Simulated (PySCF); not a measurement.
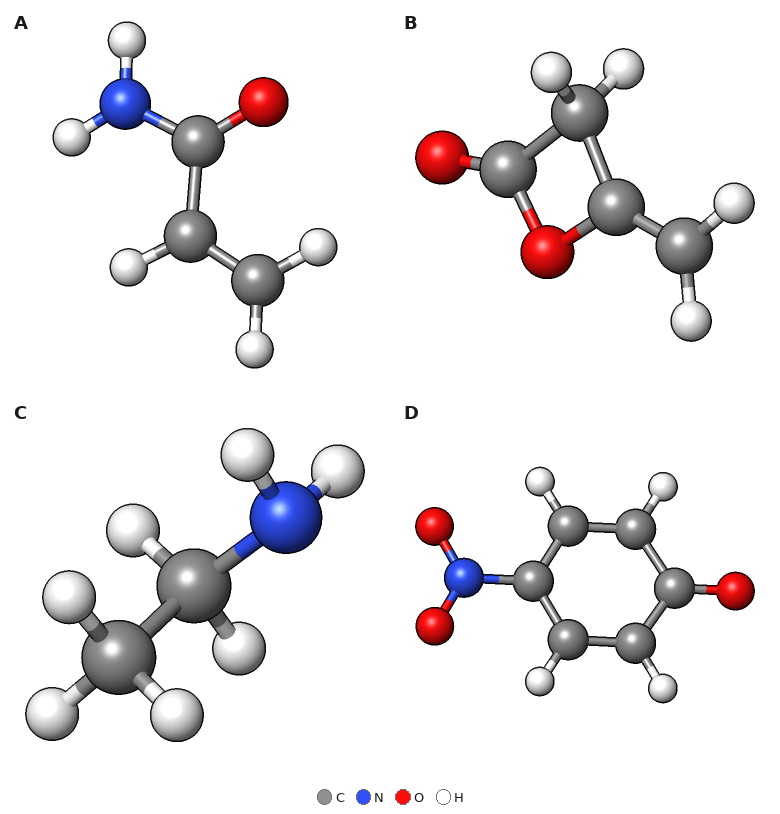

(Drawn from a calculation with PySCF.)

Which panel belongs to which SMILES?
(1) C=CC(N)=O
(2) CCN
(3) O=[N+]([O-])c1ccc([O-])cc1
(4) C=C1CC(=O)O1

Answer. A is (1), B is (4), C is (2), D is (3).

Cost: 4 timed runs behind this (inputs of 10 to 14 atoms) took 9.4 s to 1.8 min of wall time each, on one thread of Arm Neoverse V1 or Arm Neoverse V2. The hosts were shared, so the times are rough.
